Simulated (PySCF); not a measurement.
**Run report: PF5, core-level calculation**

- system: PF5 (Phosphorus pentafluoride), SMILES F[P@TB1](F)(F)(F)F
- method: delta-SCF UKS SCAN, pcX-2 on the ionised atom, pcseg-1 elsewhere, spin-free X2C (PySCF 2.14.0)

Figures and captions count atoms from 1; the log counts them from 0 in places.

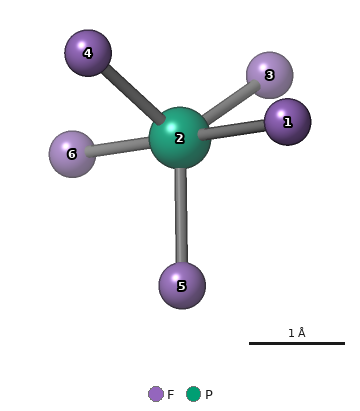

Figure 1. The structure (ball-and-stick view, seen at a tilt; atoms are numbered from 1 in the order of the input).

### Input
```
{"job": {"kind": "xps"}, "charge": 0, "multiplicity": 1}
F      0.642192    -0.573848    -1.352234
P      0.003159    -0.005279    -0.007503
F      1.110093     1.104259     0.049107
F      0.243866    -1.388688     0.691525
F     -1.344156     0.268130    -0.762575
F     -0.635778     0.563869     1.337118
```

The first line tells a small driver script what to run in PySCF; the rest is the geometry in Å.

Launched with:
```bash
OMP_NUM_THREADS=1 python <driver script> task.json out
```

### The program's output
```
ground state, core basis on atom 0 (F), 119 functions
  cycle   1  E = -841.53804736  |g| = 1.04e+00
  cycle   2  E = -841.23425330  |g| = 1.78e+00
  cycle   3  E = -841.71131171  |g| = 8.13e-02
  cycle   4  E = -841.71143379  |g| = 7.81e-02
  cycle   5  E = -841.71232479  |g| = 6.62e-03
  cycle   6  E = -841.71232297  |g| = 6.18e-03
  cycle   7  E = -841.71233093  |g| = 5.29e-04
  cycle   8  E = -841.71233083  |g| = 1.07e-04
  E(ground) = -841.72223848 Eh
hole in F 1s of atom 0
  cycle   1  E = -815.31584719  |g| = 2.58e+00
  cycle   2  E = -815.26170644  |g| = 2.14e+00
[... 55 cycles left out ...]
  cycle   7  E = -841.71223847  |g| = 7.08e-05
  E(ground) = -841.72218878 Eh
hole in F 1s of atom 5
  cycle   1  E = -815.31546505  |g| = 2.58e+00
  cycle   2  E = -815.26093143  |g| = 2.14e+00
  cycle   3  E = -816.12171654  |g| = 4.88e-01
  cycle   4  E = -816.13935685  |g| = 4.08e-01
  cycle   5  E = -816.19164139  |g| = 4.39e-02
  cycle   6  E = -816.19188367  |g| = 3.49e-02
  cycle   7  E = -816.19226563  |g| = 4.47e-03
  cycle   8  E = -816.19227316  |g| = 1.06e-03
  cycle   9  E = -816.19227360  |g| = 3.77e-04
  E(ion) = -816.21064678 Eh   <S^2> = 0.7567   hole on atom = 1.000   binding energy = 694.204 eV
```

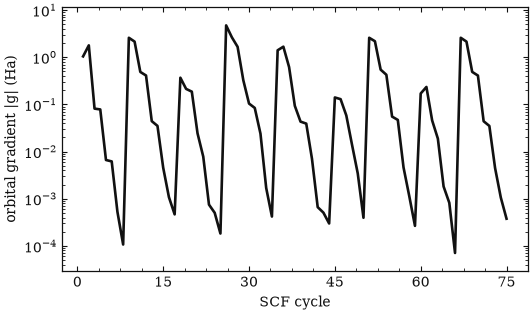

Figure 2. Convergence of the self-consistent field: orbital gradient |g| against the SCF cycle. All cycles printed in the log are drawn one after another.

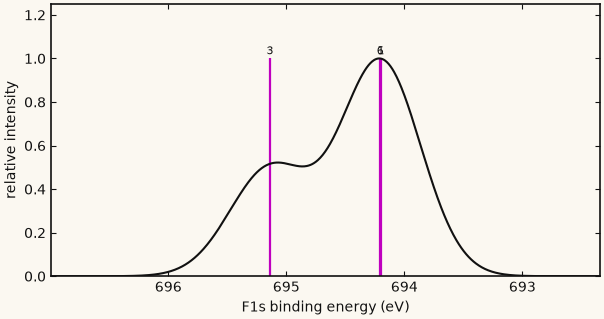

Figure 3. F1s binding energies by ΔSCF of the atoms computed, labelled by atom number, with a Gaussian envelope of 0.8 eV full width. They run from 694.20 eV (atom 1) to 695.14 eV (atom 3).

### Key numbers

| quantity | value |
| --- | --- |
| outcome | converged |
| hardware | 1 CPU thread, shared host |
| wall time | 23 s |
| peak memory | 0.39 GiB |

Hardware used: one thread of Arm Neoverse N1. The machine was shared with other jobs.
